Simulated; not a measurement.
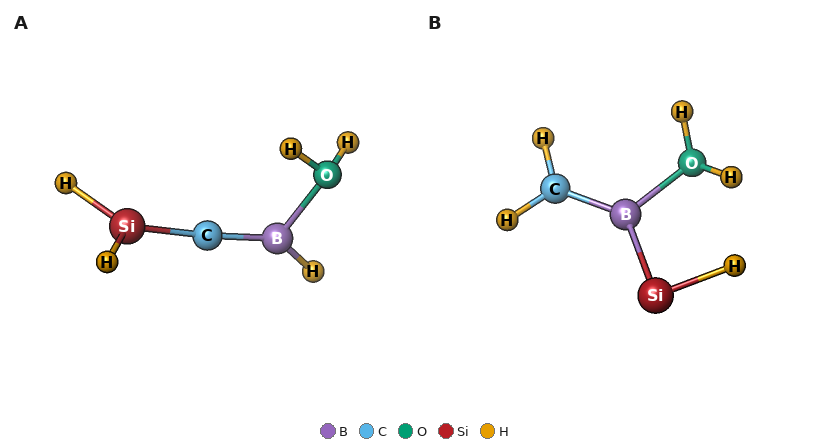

2 stationary structures of one formula. Geometries: PBE0-D4/def2-TZVP. Electronic energies: RHF-CCSD(T) (frozen core)/def2-TZVPP, without zero-point energy. No frequency run is at hand to confirm each as a minimum. Each is one conformer, not always the lowest.

Rank them by energy, lowest first.

Answer. A is lowest; B lies 14.6 kJ/mol above it.

Give E(B) − E(A) in kJ/mol at these levels too: PBE-D4/def2-TZVPP; ωB97M-V/def2-TZVPP; r2SCAN-D4/def2-TZVPP; B3LYP-D4/def2-TZVPP; PBE0-D4/def2-TZVPP; RHF-CCSD(T) (frozen core)/def2-TZVPP; PBE0-D4/def2-TZVP.

```json
{"level": "PBE-D4/def2-TZVPP", "E(B) − E(A) (kJ/mol)": "+7.0"}
{"level": "ωB97M-V/def2-TZVPP", "E(B) − E(A) (kJ/mol)": "+14.6"}
{"level": "r2SCAN-D4/def2-TZVPP", "E(B) − E(A) (kJ/mol)": "+23.4"}
{"level": "B3LYP-D4/def2-TZVPP", "E(B) − E(A) (kJ/mol)": "+14.2"}
{"level": "PBE0-D4/def2-TZVPP", "E(B) − E(A) (kJ/mol)": "+9.3"}
{"level": "RHF-CCSD(T) (frozen core)/def2-TZVPP", "E(B) − E(A) (kJ/mol)": "+14.6"}
{"level": "PBE0-D4/def2-TZVP", "E(B) − E(A) (kJ/mol)": "+10.7"}
```

Cost: 14 timed runs behind this (inputs of 9 atoms) took 2.1 s to 3.2 min of wall time each (median 10 s), on 2 threads of AMD EPYC 7571 or Arm Neoverse V2. Of these: PBE-D4/def2-TZVPP (2 runs), 2.1 to 6.5 s each; CCSD(T)/def2-TZVPP (2 runs), 66 s to 3.2 min each. This isn't a like-for-like benchmark. The hosts were shared with other jobs. The program was a development build.
